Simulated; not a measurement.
# Single-point calculation, with input and output: PaGe₂

PaGe₂ (P6/mmm, 3 atoms in the cell), set up with DFT, PBE, plane waves, PAW.

The structure was built on a prototype by a generator; it need not be a known phase.

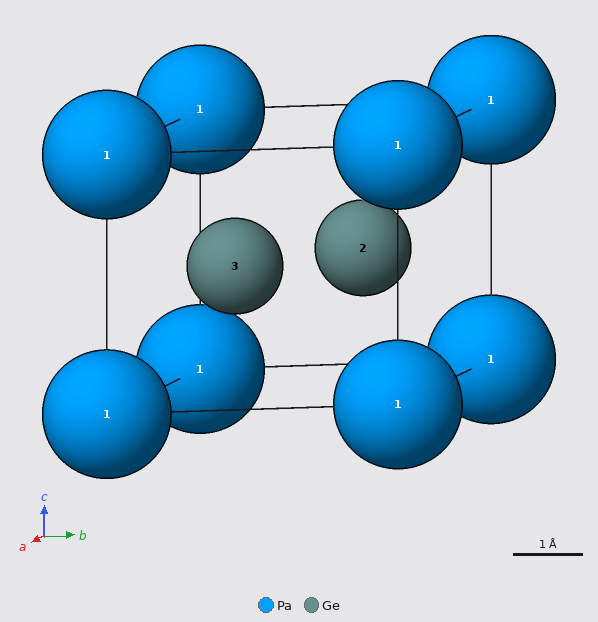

Fig. 1: The structure as given in the input (spheres-only view of the cell of the calculation, seen slightly off an axis; atoms are numbered from 1 in the order of the input).

Input
```yaml
crystal:
  lattice:
    - [4.347127959541, -2.886733082906e-11, 0.0]
    - [-2.173563979746, 3.764723246479, 0.0]
    - [0.0, 0.0, 3.8453810733]
  atoms:
    - { symbol: Pa, position: [0.0, 0.0, 0.0], spin: 2.0 }
    - { symbol: Ge, position: [0.3333333333333, 0.6666666666667, 0.5] }
    - { symbol: Ge, position: [0.6666666666667, 0.3333333333333, 0.5] }
basis:
  ecutwfc: 420
  ecutrho_ratio: 4
kpoints:
  mp_grid: { grid: [10, 10, 10] }
hamiltonian:
  xc: pbe
scf:
  occupations: { method: fermi_dirac, width: 0.3 }
  n_extra_bands: 0
  max_iter: 75
output:
  forces: true
  stress: true
magnetization:
  spin_polarized: true
```

Run on 2 threads of Arm Neoverse N1, 98 GiB of memory available, shared host.

Command:
```bash
dft run input.yaml --threads 2 --pin off --max-ram 3072MiB --backend cpu --events-out ev --progress --plain --runs-dir out
```

Log
```
Error: inconsistent input (scf.n_extra_bands): n_bands = 21 cannot host the net starting moment |Σ_I m_I| = 2.0000 μB: with N_el = 41 the majority spin channel must hold (N_el + |M|)/2 = 21.5000 electrons at no more than one per band — at least 22 bands (21 bands cap the reachable moment at 2·n_bands − N_el = 1.0000 μB); raise scf.n_extra_bands until at least 22 bands are solved (omitted, it auto-derives to 30)
```

What the run reported

```json
{"quantity": "outcome", "value": "refused by the program"}
{"quantity": "space group (tolerance 0.01 Å)", "value": "P6/mmm (191)"}
```

Diagnosis

The input was spoiled on purpose: too few bands (`scf.n_extra_bands` and `scf.occupations`). Smearing needs empty bands above the Fermi level. The program refused the input: “inconsistent input (scf.n_extra_bands): n_bands = 21 cannot host the net starting moment |Σ_I m_I| = 2.0000 μB: with N_el = 41 the majority spin channel must hold (N_el + |M|)/2 = 21.5000 electrons at no more than one per band — at least 22 bands (21 bands cap the reachable moment at 2·n_bands − N_el = 1.0000 μB) …”

Cost: the run behind this (3 atoms in its input) lasted 0.09 s of wall time on 2 threads of Arm Neoverse N1. The machine was shared, so the time is rough. The program was a development build.
